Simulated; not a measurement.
# AlH3O2···H2: what the fields show

```yaml
atoms:
  - { symbol: Al, position_ang: [0.0672, 0.5137, -0.2521] }
  - { symbol: H, position_ang: [-0.1758, -0.2909, 2.3755] }
  - { symbol: O, position_ang: [1.6039, -0.0708, -0.6854] }
  - { symbol: H, position_ang: [1.7910, -0.8697, -1.1798] }
  - { symbol: H, position_ang: [-1.2911, -0.1611, -0.6685] }
  - { symbol: O, position_ang: [0.0086, 2.0089, 0.6470] }
  - { symbol: H, position_ang: [0.8152, 2.4893, 0.8472] }
  - { symbol: H, position_ang: [-0.1549, 0.3966, 2.1589] }
```

Not at a stationary point (largest force 1.8 eV/Å).

Theory: RKS PBE0-D4/def2-SVP.

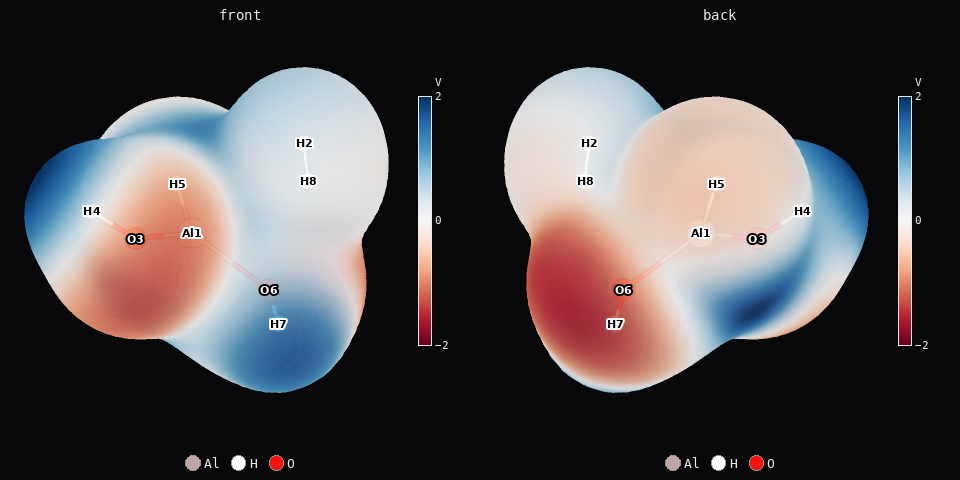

Figure 1. The molecular electrostatic potential painted on the density surface at 0.001 e/bohr³, seen from the front and from behind; the colour scale runs from red (negative) to blue (positive).

Which sites attract a positive test charge, and which a negative one?

A positive charge is drawn to the negative regions and a negative charge to the positive ones. The most negative region (about −1.5 V) lies over O6, the most positive (about +1.9 V) over Al1 and H4. O6 is a likely acceptor of a hydrogen bond.

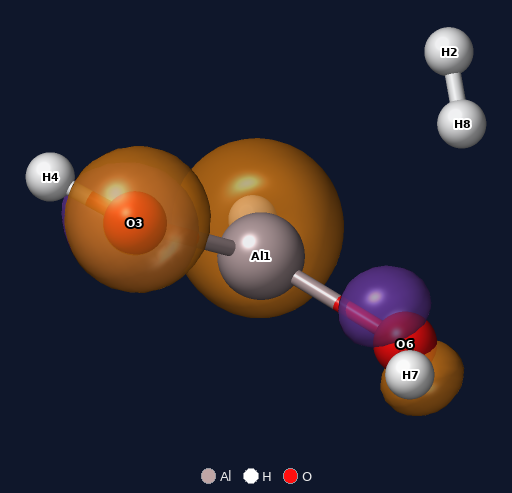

Figure 2. The HOMO−1 at ±0.2 Å⁻³ᐟ² (orange and purple are the two phases), seen at a tilt.

Describe this orbital and give its energy.

By Hirshfeld shares it lies mainly on O3 (about 40 %), H5 (about 30 %), Al1 (about 20 %) and O6 (about 10 %). Its energy is −8.77 eV.

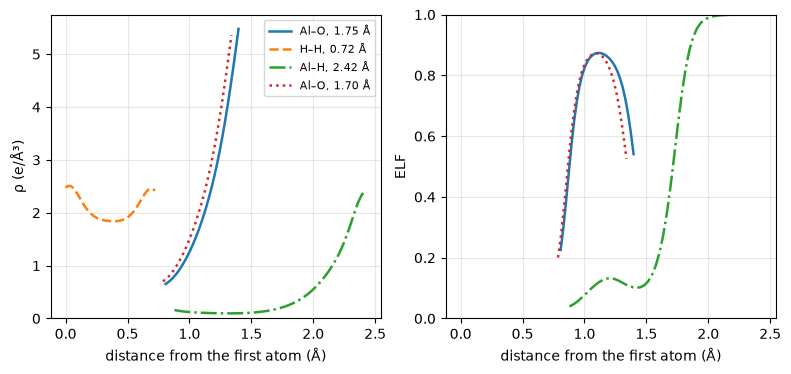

Figure 3. Total electron density and ELF along straight lines between neighbouring atoms. The curves leave out the atomic cores.

Compare the contacts.

Al–O (1.75 Å): ρ is about 0.78 e/Å³ halfway; the ELF peaks at about 0.85 in the valence shell of O, 0.6 Å from its nucleus, and is about 0.50 at the midpoint.
H–H (0.72 Å): ρ at the midpoint is about 1.8 e/Å³; the ELF peaks at about 1 between the atoms: a covalent bond by its length.
Al1···H8 (2.42 Å): the density falls to about 0.1 e/Å³ on the way; the ELF climbs to about 1 towards the hydrogen.
Al–O (1.70 Å): ρ at the midpoint is about 0.84 e/Å³; the ELF peaks at about 0.85 in the valence shell of O, 0.6 Å from its nucleus, and is about 0.45 at the midpoint.

Cost: the PBE0-D4/def2-SVP relaxation behind this (8 atoms in its input) took 19 s of wall time on one thread of Arm Neoverse V2, with a peak memory of 0.13 GiB. Command: `dft run input.yaml --threads 1 --pin off --max-ram 2048MiB --backend cpu --events-out ev --progress --plain --runs-dir out`. The host was shared with other jobs. The program was a development build.
